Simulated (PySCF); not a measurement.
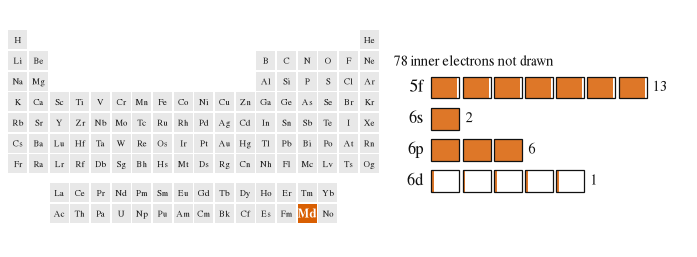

*Left, the place of mendelevium in the periodic table; right, the outer shells of the nominal configuration: a box for each of the 2l + 1 orbitals, shaded by the share of the shell that is filled, with the electron count at the right.*

Md⁺: atomic calculation

Md⁺, configuration 1s2 2s2 2p6 3s2 3p6 3d10 4s2 4p6 4d10 4f14 5s2 5p6 5d10 5f13 6s2 6p6 6d1, multiplicity 3. Computed at this level: unrestricted PBE, cc-pVDZ-X2C, spin-free X2C-1e, Gaussian nucleus (PySCF).

## Input file
```python
from pyscf import gto, scf, dft, mp, cc
import basis_set_exchange as bse
mol = gto.M(atom="Md 0 0 0", charge=1, spin=2, symmetry="D2h",
            basis=gto.basis.parse(bse.get_basis("cc-pVDZ-X2C", elements=["Md"], fmt="nwchem")),
            nucmod="G")
mf = dft.UKS(mol, xc="PBE").sfx2c1e()
mf.irrep_nelec = {'Ag': (13, 12), 'B1g': (3, 3), 'B2g': (3, 3), 'B3g': (3, 3), 'Au': (2, 2), 'B1u': (9, 8), 'B2u': (9, 9), 'B3u': (9, 9)}
mf.kernel()
```

The script is an equivalent of what the driver set up; the driver started from orbitals of its own, so the log can be shorter than this script's would be, and it computed the properties (radii, ⟨L²⟩, response) afterwards. It held the occupations shell by shell, which the script's counts by irreducible representation don't always enforce.

Hardware: 1 CPU thread, shared host.

## Log (extracts)
```
damping factor = 0
level_shift factor = 0
DIIS = <class 'pyscf.scf.diis.CDIIS'>
diis_start_cycle = 1
diis_space = 10
diis_damp = 0
SCF conv_tol = 1e-09
SCF conv_tol_grad = None
number electrons alpha = 51  beta = 49
XC functionals = PBE
    J. P. Perdew, K. Burke, and M. Ernzerhof.,  Phys. Rev. Lett. 77, 3865 (1996)
    J. P. Perdew, K. Burke, and M. Ernzerhof.,  Phys. Rev. Lett. 78, 1396 (1997)
    J. P. Perdew, K. Burke, and M. Ernzerhof.,  Phys. Rev. Lett. 77, 3865 (1996)
    J. P. Perdew, K. Burke, and M. Ernzerhof.,  Phys. Rev. Lett. 78, 1396 (1997)
cycle= 1 E= -35646.8337577695  delta_E= -0.0123  |g|= 0.326  |ddm|= 0.301
cycle= 2 E= -35646.7782771437  delta_E= 0.0555  |g|= 0.713  |ddm|= 0.398
cycle= 3 E= -35646.8492557426  delta_E= -0.071  |g|= 0.0122  |ddm|= 0.269
cycle= 4 E= -35646.8492934528  delta_E= -3.77e-05  |g|= 0.00477  |ddm|= 0.0132
cycle= 5 E= -35646.8492976796  delta_E= -4.23e-06  |g|= 0.000101  |ddm|= 0.00244
cycle= 6 E= -35646.8492976818  delta_E= -2.2e-09  |g|= 1.86e-05  |ddm|= 0.000108
cycle= 7 E= -35646.8492976818  delta_E= -5.82e-11  |g|= 2.17e-06  |ddm|= 1.81e-05
converged SCF energy = -35646.8492976818  <S^2> = 2.0002833  2S+1 = 3.0001889
```

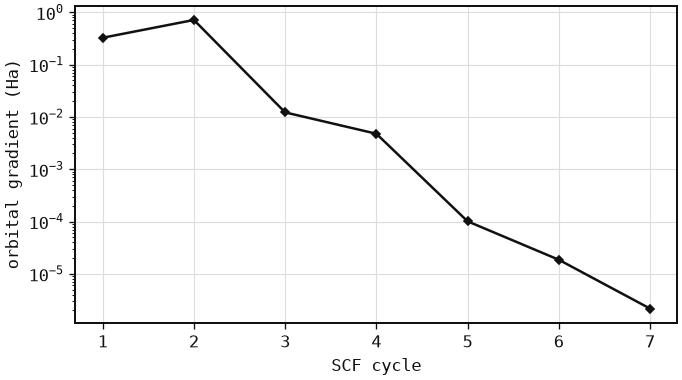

*Convergence: orbital gradient against the SCF cycle.*

The residual comes down, with one marked jump up, by a factor of about 2, at step 2. It goes from 0.33 to 2.2×10⁻⁶ in 7 steps.

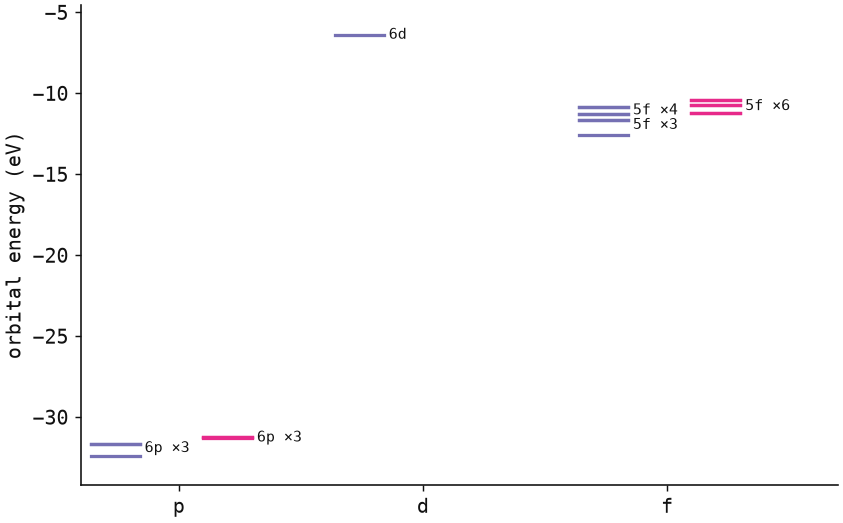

*Orbital energies of the mean field, from the top down to −32.4 eV, by angular momentum, α spin at the left of each column and β at the right; ×n counts the orbitals under one label. Empty levels that the record names by l alone aren't drawn.*

The highest filled orbital is 6d α at −6.39 eV, the lowest empty one f β at −10.5 eV.

## Key numbers

| quantity | value |
| --- | --- |
| outcome | converged |
| total energy | −35646.8493 hartree |
| ⟨S²⟩ | 2.000 |
| ⟨L²⟩ | 18.01 |
| SCF iterations | 7 |
| CPU time | 7 s (integrals apart) |

## Notes

The driver held the occupations shell by shell, and empty s levels lie below the filled 6d. The script shown fixes the counts by irreducible representation only, so by itself it can fall to another configuration. This is not the ground configuration of the species. ⟨L²⟩ departs from that of the intended term, so the determinant mixes terms.
